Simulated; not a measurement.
# The band structure of BAs

A single layer of BAs with a hexagonal cell, flat; a = 3.384 Å in the plane. The bands below were computed with PBE (a plane-wave cutoff of 420 eV and 6 × 6 × 1 k-points). Dots are the computed points. Zero is the top of the valence band.

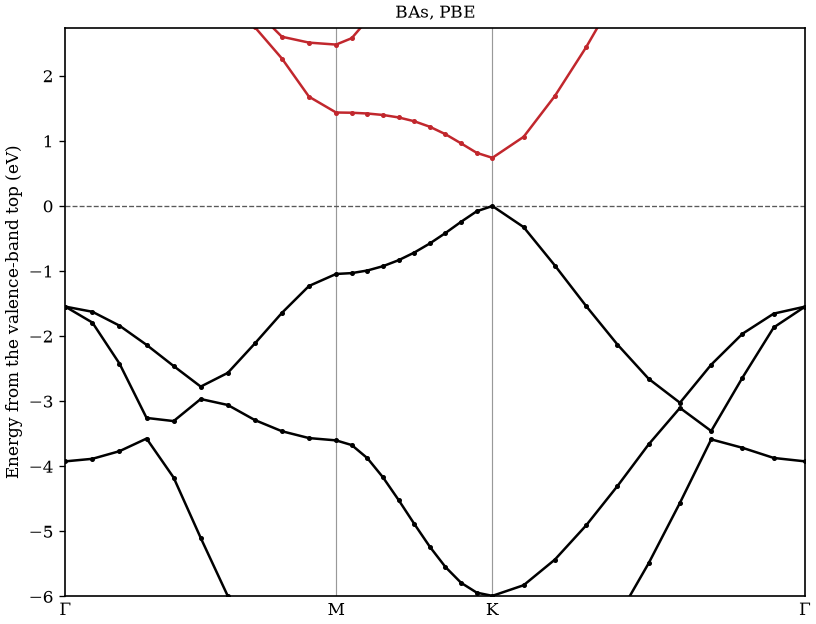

Both band edges lie at K on this path. The smallest gap on the path, 0.74 eV, is a vertical one to within 0.01 eV. Gaps from PBE tend to fall short of measured ones, often by a third or more. Spin–orbit coupling isn't included.

Measured cost: 7.4 s on 1 × NVIDIA H100 80GB HBM3 (shared by up to 6 runs) with 3 threads of AMD EPYC 7R13 (Zen 3), shared host (SCF and bands, PBE, BAs, 2 atoms, k-mesh 6×6×1, cutoff 420 eV).
